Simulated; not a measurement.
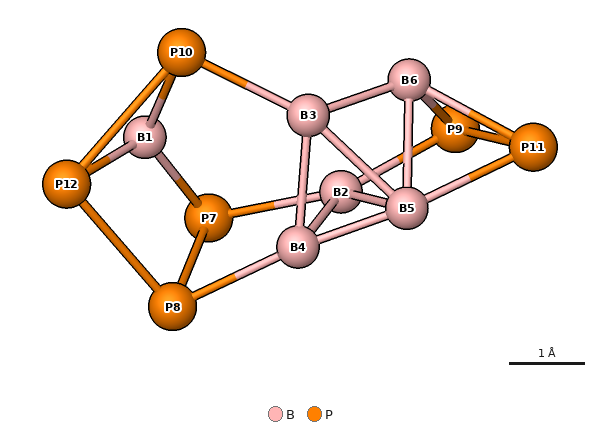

**Figure 1.** The structure as given in the input (ball-and-stick view, seen at a tilt; atoms are numbered from 1 in the order of the input). Bond lengths as drawn: B–B 1.55 to 1.88 Å, B–P 1.88 to 2.00 Å and P–P 2.30 to 2.35 Å.

# Two runs on B₆P₆

System: B₆P₆.
Method of run 1: RKS PBE-D4/def2-TZVP.

The geometry comes from this level: PBE-D4/def2-SVP. Text and figures count atoms from 1; the logs count them from 0 in places.

**The input, run 1**
```yaml
crystal:
  periodic: [false, false, false]
  atoms:
    - {symbol: B, position_ang: [-0.371346, -0.933223, -1.834650]}
    - {symbol: B, position_ang: [-0.943994, 0.453607, 0.499240]}
    - {symbol: B, position_ang: [0.879022, -0.611926, 0.398000]}
    - {symbol: B, position_ang: [0.619488, 1.050664, -0.205068]}
    - {symbol: B, position_ang: [0.662648, 0.933221, 1.343231]}
    - {symbol: B, position_ang: [0.040042, -0.731918, 1.805847]}
    - {symbol: P, position_ang: [-1.732902, 0.307634, -1.331151]}
    - {symbol: P, position_ang: [0.201054, 1.371511, -2.053900]}
    - {symbol: P, position_ang: [-1.763495, 0.018151, 2.179465]}
    - {symbol: P, position_ang: [1.099448, -1.868626, -1.015876]}
    - {symbol: P, position_ang: [0.232529, 0.579309, 3.185019]}
    - {symbol: P, position_ang: [1.077496, -0.568385, -2.970157]}
basis:
  gaussian: {orbitals: def2-TZVP, initial_orbitals: start.molden}
hamiltonian: {xc: pbe, dispersion: d4}
scf: {omitted_lower_state_checks: [starts]}
output: {orbitals: {seedname: orbitals}}
```

Launched with:
```bash
dft run in.yaml --threads 4 --pin off --events-out ev --progress --plain --max-ram 6963MiB
```

Hardware: 4 threads of Arm Neoverse V1, 23 GiB of memory available, shared host.

**Output (run 1)**
```
Functional definition: PBE
  parameter kappa = 0.804
  parameter beta = 0.06672455060314922
  exchange = pbe_x(kappa = kappa, mu = beta*pi^2/3)
  correlation = pbe_c(beta = beta)
these checks for a lower state are left out or cut short: starts
2634 factors; their error is unknown
mean field evaluation 1: about -59760.9971 eV, gradient 1.8e1 eV
mean field evaluation 2: about -59761.2481 eV, gradient 3.7e-1 eV
mean field evaluation 4: about -59761.2393 eV, gradient 2.2e-1 eV
mean field evaluation 8: about -59761.2394 eV, gradient 1.6e-5 eV
mean field -59761.23939065 eV, -2196.1850399834 hartree, gradient 1.6e-5 eV, S^2 0.000000; 0 other end points of the search recorded, 0 dependent functions left out
reference -59761.23943568 eV, -2196.1850416384 hartree; 60, 60 occupied and 348, 348 virtual orbitals, 2634 factors
Total energy: -59762.31183743 eV, -2196.2244516757 hartree
Checks for a lower state left out: starts
```

Run 2 used a changed input.

**The two runs side by side**

```csv
quantity,run 1,run 2
outcome,converged,converged
total energy (hartree),−2196.224452,−2195.370627
HOMO (eV),−5.58,−5.63
LUMO (eV),−3.83,−3.85
basis functions,408,192
wall time (shared host),13 s,4.3 s
```

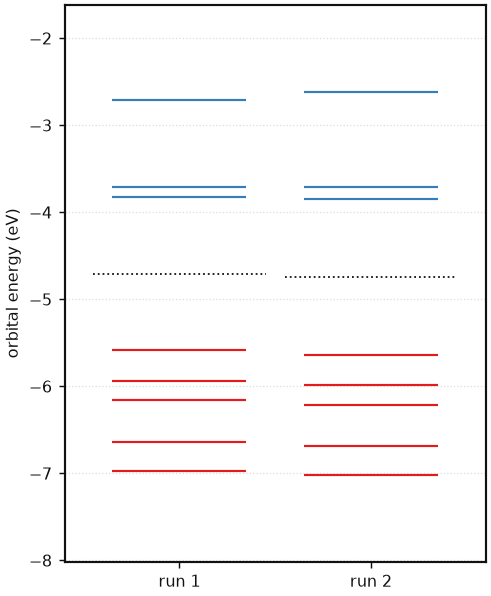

**Figure 2.** The five highest filled and three lowest empty orbital energies of the two runs; the dotted lines part filled from empty levels. The HOMO–LUMO gap is 1.75 eV in run 1 and 1.79 eV in run 2.

What was changed in the input?

The change (lines with − go, lines with + come):
```diff
-  gaussian: {orbitals: def2-TZVP, initial_orbitals: start.molden}
+  gaussian: {orbitals: def2-SVP, initial_orbitals: start.molden}
```

The total energy of run 2 is 535.8 kcal/mol higher, which measures the change of settings and not a stability. The HOMO goes from −5.58 to −5.63 eV. The basis functions go from 408 to 192. On the same kind of shared host run 2 took about 0.34 times as long.

**Output (run 2)**
```
Functional definition: PBE
  parameter kappa = 0.804
  parameter beta = 0.06672455060314922
  exchange = pbe_x(kappa = kappa, mu = beta*pi^2/3)
  correlation = pbe_c(beta = beta)
these checks for a lower state are left out or cut short: starts
2166 factors; their error is unknown
mean field evaluation 1: about -59737.7739 eV, gradient 1.1e1 eV
mean field evaluation 2: about -59738.0529 eV, gradient 2.8e-1 eV
mean field evaluation 4: about -59738.0056 eV, gradient 1.1e-3 eV
mean field -59738.00563268 eV, -2195.3312151265 hartree, gradient 1.3e-5 eV, S^2 0.000000; 0 other end points of the search recorded, 0 dependent functions left out
reference -59738.00567034 eV, -2195.3312165104 hartree; 60, 60 occupied and 132, 132 virtual orbitals, 2166 factors
Total energy: -59739.07807209 eV, -2195.3706265478 hartree
Checks for a lower state left out: starts
```
